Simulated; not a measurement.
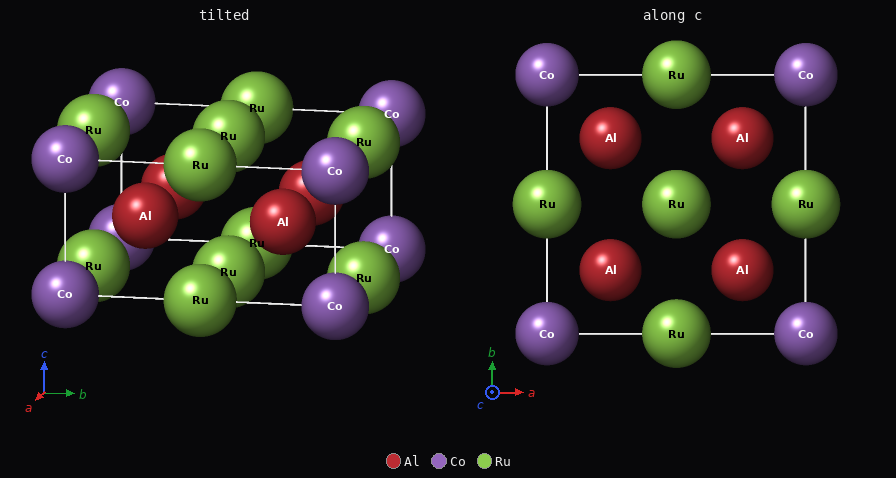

An orthographic spheres-only view of the structure, slightly off an axis and along the c axis. Thin lines show the conventional unit cell, with boundary atoms drawn in all their periodic places. Cell: a = 5.93 Å, b = 5.93 Å, c = 2.98 Å, α = 90.00°, β = 90.00°, γ = 90.00°.

The cell started as a structure type filled with these elements by a generator (whether the compound takes this form wasn't checked). Earlier steps of the study may have refined or changed the cell and positions. A calculation with the program used it as input.

What is this?

Answer. The structure is one of Al₄CoRu₃. Space group P4/mmm (No. 123), lattice primitive tetragonal. It has 8 atoms to the cell (4 Al, 1 Co, 3 Ru). About every Al there are six Ru and two Co in a cubic arrangement (about 2.6 Å to Ru, 2.5 Å to Co). Each Co atom is coordinated by eight Al in a cubic arrangement at about 2.5 Å. Around each Ru lie eight Al in a cubic arrangement at about 2.6 Å. Not all metal-metal contacts are counted.

Computational set-up: DFT r2SCAN, scalar-relativistic, plane waves, PAW, plane waves up to 500 eV, k-grid 6×6×12, Gaussian smearing of 0.1 eV, no spin polarisation (a spin-restricted run, not always the ground state).

Is the electronic structure metallic or gapped?

Answer. A metal: bands cross the Fermi level.

What net charge does each kind of atom have (Bader)?

Answer. Al +2.00 e; Co -1.47 e; Ru -2.31 to -1.91 e.

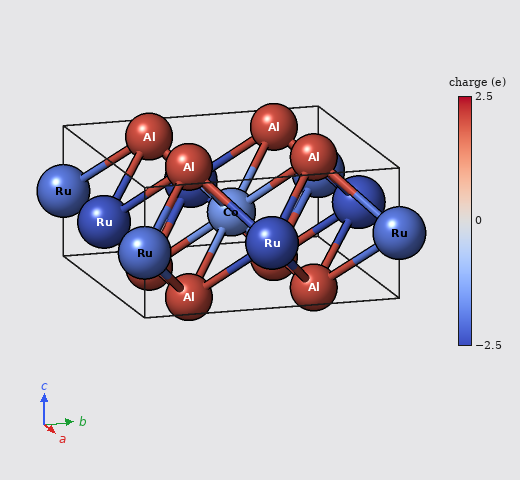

The atoms coloured by those charges. The run's cell of 8 atoms is drawn, so axes and origin can differ from the first picture.

Do the forces and the stress vanish for this geometry?

Answer. No. The largest force is 0.03 eV/Å, on Al. The pressure is -4.7 GPa, so the cell would contract.

Time and hardware: the r2SCAN single point behind this (8 atoms in its input) took 2.9 min on one thread of Intel Xeon 6975P-C (Granite Rapids), with a peak memory of 1 GiB. Launch command: `dft run input.yaml --threads 1 --pin off --max-ram 2560MiB --backend cpu --events-out ev --progress --plain --runs-dir out`. The host was shared, so the time is rough. The program was a development build.
